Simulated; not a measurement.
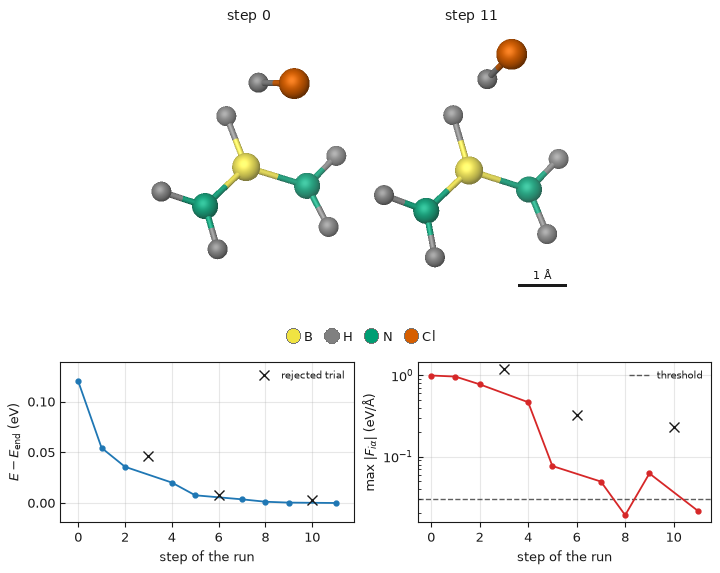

First and last geometry of a relaxation of BN$_{2}$H$_{6}$Cl, with the history of the run. Style: ball-and-stick. Shown at a tilt.

The run was meant to prepare an end point of a later path (reaction) calculation, from a guessed geometry; whether the relaxed structure still is that end point isn't judged here.

Computed with RKS B3LYP-D4/def2-SVP.

Input file:
```yaml
crystal:
  periodic: [false, false, false]
  atoms:
    - { symbol: B, position_ang: [-0.032424, -0.230334, -0.160647] }
    - { symbol: H, position_ang: [-0.051331, -0.678667, 0.954908] }
    - { symbol: "N", position_ang: [1.226495, -0.005552, -0.758873] }
    - { symbol: H, position_ang: [2.096738, -0.146502, -0.26548] }
    - { symbol: H, position_ang: [1.349889, 0.387481, -1.683892] }
    - { symbol: "N", position_ang: [-1.265828, -0.059959, -0.822047] }
    - { symbol: H, position_ang: [-2.150964, -0.18117, -0.349606] }
    - { symbol: H, position_ang: [-1.354263, 0.346035, -1.745584] }
    - { symbol: Cl, position_ang: [-0.167015, 2.39517, 1.436455] }
    - { symbol: H, position_ang: [-0.037096, 1.074496, 1.564468] }
basis:
  gaussian: { orbitals: def2-SVP }
hamiltonian:
  xc: b3lyp
  dispersion: d4
relax:
  f_tol: 0.03
  max_steps: 50
```

Launched with:
```bash
dft run input.yaml --threads 2 --pin off --max-ram 3072MiB --backend cpu --events-out ev --progress --plain --runs-dir out
```

**Read the history and describe the run.**

It converged. After 8 accepted moves (11 points after the start) the energy has fallen by 0.120 eV. Largest force component: 1 eV/Å at the start, 0.022 eV/Å at the end. The line search rejected the trial steps at points 3, 6, 10 of the run, counted from 0. The forces were under the threshold at step 8 (counted from 0), but the run went on from there. The largest move after the best rigid fit is that of Cl9, 0.63 Å. By element the largest moves are Cl 0.63 Å, H 0.29 Å, N 0.11 Å, B 0.08 Å. Some distances before and after: Cl9–H10 1.333 → 1.300 Å, B1–H2 1.202 → 1.218 Å. Cost: 28 s on 2 threads of Arm Neoverse V1, on a shared host, peak memory 0.18 GiB.
